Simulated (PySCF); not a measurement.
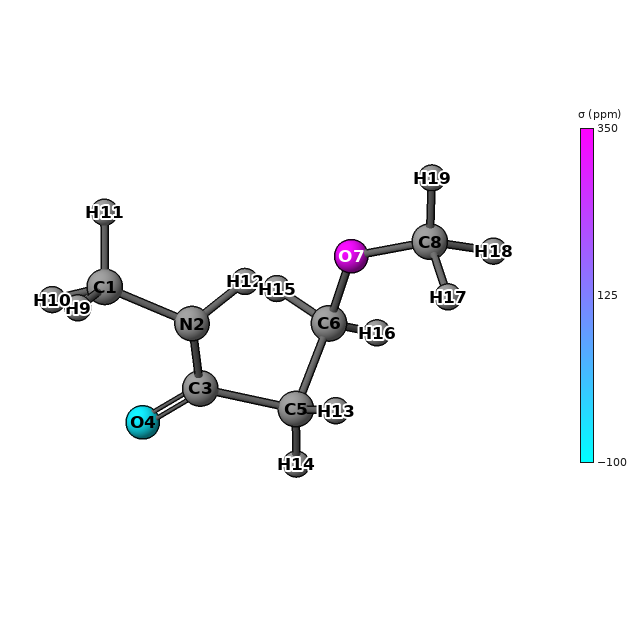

Atoms are coloured by their isotropic NMR shieldings (O only, the others grey). Geometry: a frame of a GFN2-xTB molecular-dynamics simulation, not a minimum. Level of theory: GIAO PBE0/pcSseg-1 NMR shielding, non-relativistic, gas phase (PySCF 2.14.0).

List the isotropic NMR shieldings of the O atoms.

```
atom  σ (ppm)
  O4    −67.1
  O7    327.3
```

The PBE0/pcSseg-1 NMR shielding run behind this (19 atoms in its input) needed 79 s of wall time on one thread (processor not recorded).
